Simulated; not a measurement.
**C3H7FGe: geometry optimisation**

What geometry does C3H7FGe take? Wanted for C3H7FGe: a geometry optimisation. SMILES: C=C[CH2][GeH2][F].

All numbers are computed with an electronic-structure code through its Python package. Level of theory: B3LYP/def2-SVP.

## 1. Starting point

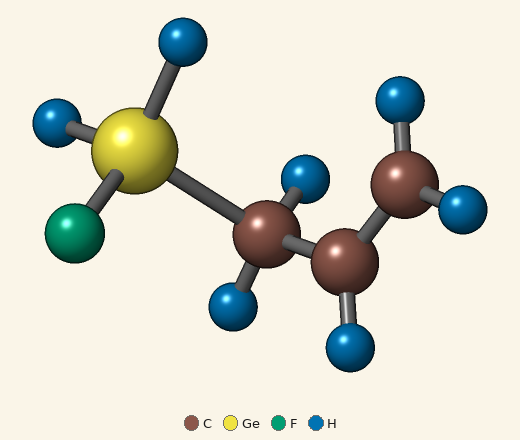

The structure that the script starts from, seen from a chosen angle (carbon brown, germanium yellow, fluorine teal, hydrogen blue).

No structure file is read: the coordinates are typed or built in the script.

## 2. The code

The input, c3h7fge_opt.py:

```python
"""Relax the C3H7FGe molecule."""

import warnings

import dft as az
from ase import Atoms
import numpy as np

warnings.simplefilter("ignore", az.DeckWarning)

atoms = Atoms(["C", "C", "C", "Ge", "F", "H", "H", "H", "H", "H", "H", "H"], positions=[
    (-1.7484, 0.0744, 0.54),
    (-1.0853, -0.1213, -0.576),
    (0.2335, -0.7728, -0.528),
    (1.6592, 0.4445, 0.2599),
    (1.6812, 1.8904, -0.7196),
    (-1.4147, -0.1294, 1.5082),
    (-2.7487, 0.584, 0.4557),
    (-1.4608, 0.1574, -1.5502),
    (0.217, -1.6899, 0.1289),
    (0.5972, -1.0337, -1.5183),
    (1.1579, 0.7955, 1.733),
    (2.9888, -0.2544, 0.3004),
])
mol = az.Crystal.molecule_from_ase(atoms)

model = mol.calculation().basis(gaussian="def2-SVP").functional("B3LYP")
symbols = [site.symbol for site in mol.cartesian_sites]
start = np.array([site.position_ang for site in mol.cartesian_sites], dtype=float)
rep = model.relax(force_tolerance=0.005, max_steps=100).run(threads=1).report
end = np.array(rep["positions_ang"])

print(f"E = {rep['free_energy_ev']:.6f} eV = {rep['free_energy_ev'] / 27.211386246:.7f} Ha")
print("converged:", rep["converged"], " doubts:", rep["published_state_doubts"] or "none")

print("bond        before    after (A)")
for i, j in [(0, 1), (0, 5), (0, 6), (1, 2), (1, 7), (2, 3), (2, 8), (2, 9), (3, 4), (3, 10), (3, 11)]:
    d0, d1 = (np.linalg.norm(xyz[i] - xyz[j]) for xyz in (start, end))
    print(f"{symbols[i]}{i}-{symbols[j]}{j}".ljust(10), f"{d0:8.4f} {d1:8.4f}")
for i, j, k in [(1, 0, 5), (1, 0, 6), (5, 0, 6), (0, 1, 2), (0, 1, 7), (2, 1, 7), (1, 2, 3), (1, 2, 8)]:
    u, v = end[i] - end[j], end[k] - end[j]
    print(f"angle {symbols[i]}{i}-{symbols[j]}{j}-{symbols[k]}{k}: {np.degrees(np.arccos(np.clip(u @ v / np.linalg.norm(u) / np.linalg.norm(v), -1, 1))):.2f} deg")

charges = rep["charge_distribution"]
print("dipole moment", round(4.803205 * float(np.linalg.norm(charges["dipole_moment_e_ang"])), 3), "D")
print("Mulliken:", [(s, round(q, 3)) for s, q in zip(symbols, charges["mulliken_charges_e"])])
with open("c3h7fge_opt.xyz", "w") as handle:
    handle.write(f"{len(symbols)}\nrelaxed C3H7FGe\n")
    handle.writelines(f"{s:2s} {x:11.6f} {y:11.6f} {z:11.6f}\n" for s, (x, y, z) in zip(symbols, end))
```

## 3. The run

The run is started by

```
$ python c3h7fge_opt.py
```

The log of the run:

```text
E = -62450.305347 eV = -2295.0063912 Ha
converged: True  doubts: none
bond        before    after (A)
C0-C1        1.3128   1.3378
C0-H5        1.0442   1.0955
C0-H6        1.1258   1.0932
C1-C2        1.4717   1.4980
C1-H7        1.0806   1.0972
C2-Ge3       2.0335   1.9720
C2-H8        1.1282   1.1032
C2-H9        1.0868   1.1038
Ge3-F4       1.7466   1.7573
Ge3-H10      1.5952   1.5416
Ge3-H11      1.5026   1.5439
angle C1-C0-H5: 121.76 deg
angle C1-C0-H6: 121.34 deg
angle H5-C0-H6: 116.90 deg
angle C0-C1-C2: 125.62 deg
angle C0-C1-H7: 118.82 deg
angle C2-C1-H7: 115.54 deg
angle C1-C2-Ge3: 112.36 deg
angle C1-C2-H8: 111.76 deg
dipole moment 2.182 D
Mulliken: [('C', -0.034), ('C', -0.078), ('C', -0.104), ('Ge', 0.671), ('F', -0.4), ('H', 0.012), ('H', 0.026), ('H', 0.022), ('H', 0.03), ('H', 0.05), ('H', -0.095), ('H', -0.1)]
```

Wall time 2 min (1 thread of Intel Xeon 6975P-C (Granite Rapids), shared host); peak memory 0.4 GiB.

File c3h7fge_opt.xyz afterwards:

```xyz
12
relaxed C3H7FGe
C    -2.067941   -0.131310    0.449087
C    -1.035352    0.033052   -0.385422
C     0.262513   -0.712456   -0.324952
Ge    1.773084    0.450861    0.178686
F     1.846043    1.707325   -1.047660
H    -2.044497   -0.870847    1.256891
H    -2.977841    0.466859    0.352478
H    -1.109934    0.789514   -1.176589
H     0.223651   -1.543022    0.400142
H     0.527369   -1.138176   -1.308307
H     1.549387    1.175357    1.520868
H     3.130417   -0.282457    0.118777
```

Lines on the test bed's own set-up are left out of the output.

## 4. What the engine kept of the run

From the engine's report, whether the script printed it or not:

| item | value |
| --- | --- |
| SCF cycles in all | 134 |
| orbitals | 123 |
| total energy (eV) | -62450.30535 |

## 5. Path of the relaxation

Step by step:

```csv
step,energy from step 1 (eV),largest force component (eV/Å)
1,0.0000,3.4013
2,-0.3011,1.0950
3,-0.3318,0.4638
4,-0.3622,0.5233
5,-0.3742,0.3329
6,-0.3836,0.2724
7,-0.3851,0.7156
8,-0.3911,0.4889
9,-0.4041,0.1174
10,-0.4059,0.1112
11,-0.4070,0.0605
12,-0.4072,0.0330
13,-0.4075,0.0183
14,-0.4075,0.0123
15,-0.4076,0.0088
16,-0.4076,0.0045
```

Step 1 is the start.

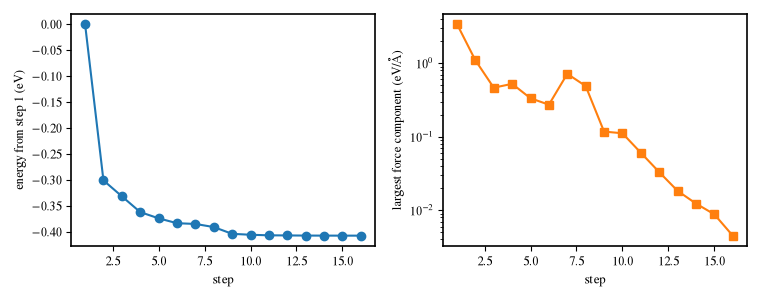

Energy and largest force along the relaxation.

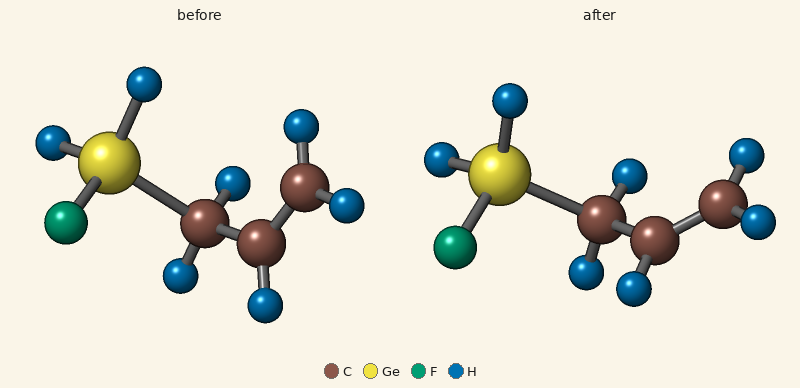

Before and after, at one scale.

Before: Bond lengths: C1–C2 1.313 Å, C2–C3 1.472 Å, C3–Ge4 2.034 Å, Ge4–F5 1.747 Å, C1–H6 1.044 Å, C1–H7 1.126 Å, C2–H8 1.081 Å, C3–H9 1.128 Å, C3–H10 1.087 Å, Ge4–H11 1.595 Å, Ge4–H12 1.503 Å. Angles (14 of 18 angles, heavy atoms first): C1–C2–C3 119.4°, C2–C3–Ge4 112.1°, C3–Ge4–F5 106.7°, C1–C2–H8 123.5°, C3–C2–H8 117.1°, C2–C1–H6 126.7°, C2–C1–H7 116.9°, C2–C3–H9 111.5°, C2–C3–H10 112.1°, Ge4–C3–H9 105.7°, Ge4–C3–H10 105.2°, C3–Ge4–H11 105.6°, C3–Ge4–H12 110.6°, F5–Ge4–H11 109.9°.

After: Bond lengths: C1–C2 1.338 Å, C2–C3 1.498 Å, C3–Ge4 1.972 Å, Ge4–F5 1.757 Å, C1–H6 1.095 Å, C1–H7 1.093 Å, C2–H8 1.097 Å, C3–H9 1.103 Å, C3–H10 1.104 Å, Ge4–H11 1.542 Å, Ge4–H12 1.544 Å. Angles (14 of 18 angles, heavy atoms first): C1–C2–C3 125.6°, C2–C3–Ge4 112.4°, C3–Ge4–F5 106.0°, C1–C2–H8 118.8°, C3–C2–H8 115.5°, C2–C1–H6 121.8°, C2–C1–H7 121.3°, C2–C3–H9 111.8°, C2–C3–H10 111.3°, Ge4–C3–H9 107.7°, Ge4–C3–H10 105.7°, C3–Ge4–H11 112.9°, C3–Ge4–H12 112.5°, F5–Ge4–H11 106.1°.

## 6. Summary of results

```
                    quantity           value
                total energy  -62450.3053 eV
               dipole moment          2.18 D
     moves of the relaxation              15
               energy gained        0.408 eV
last largest force component     0.0045 eV/Å
```

The relaxation took 15 moves; the largest shift is 1.005 Å, of atom 6 (H). So large a move can change the bonding: the results belong to the relaxed structure. Caveats:
- The end point is the stationary point reached from this start; no frequency run checks that it is a minimum, and the basis set is modest.
- b3lyp holds the VWN-RPA fit, as in Gaussian; the form of ORCA and Turbomole is b3lyp5.
